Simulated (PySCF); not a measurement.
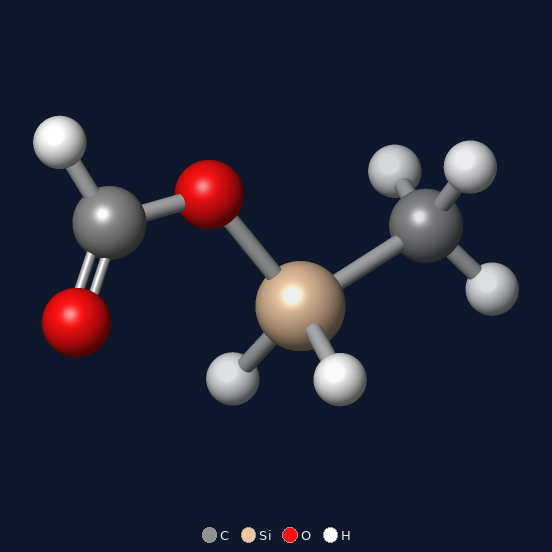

Computed geometry: PBE0-D3(BJ)/def2-SVP optimisation. No frequency run is at hand to confirm it as a minimum.

Give the structural formula.

SMILES: C[SiH2]OC=O

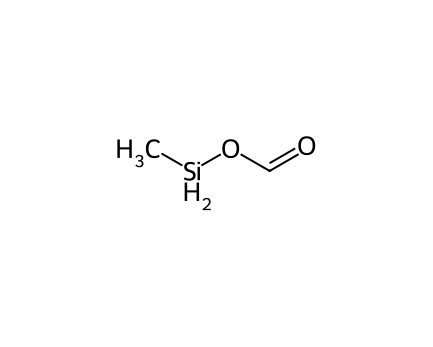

The PBE0-D3(BJ)/def2-SVP geometry optimisation behind this (11 atoms in its input) took 20 s (wall time) on one thread (processor not recorded).
